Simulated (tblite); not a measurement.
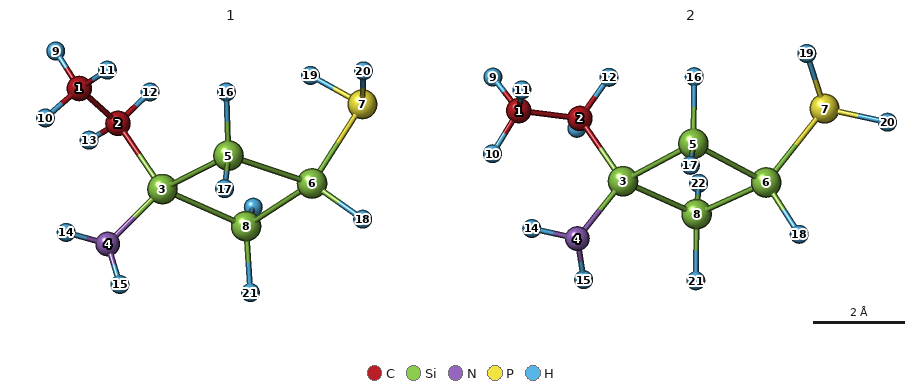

Two geometries of C2H14NPSi4, drawn at one scale. One is the start of a relaxation, the other its converged end. Style: ball-and-stick. Shown face on.

Method: GFN2-xTB geometry optimisation, gas phase (tblite). 

Which geometry has the lower energy?

Answer. Structure 1 is the relaxed one. The atom that moves furthest after the best rigid fit is H20 (1.98 Å). By element the largest moves are H 1.98 Å, C 0.70 Å, N 0.69 Å, Si 0.35 Å, P 0.11 Å. Among the contacts that change: Si3–Si5 2.234 → 2.396 Å, Si5–Si6 2.224 → 2.383 Å, Si6–Si8 2.225 → 2.370 Å, Si3–Si8 2.237 → 2.369 Å. Among the angles between lasting bonds that change: H19–P7–H20 108.0° → 91.8°, P7–Si6–H18 114.8° → 100.9°, Si6–P7–H19 106.8° → 94.0°. Groups turn about Si6–P7 by about 70°, C2–Si3 by about 45°. Over 224 geometry steps the energy falls by 1.519 eV. The run took 5.8 s on 1 thread of Arm Neoverse N1, with other jobs on the host.
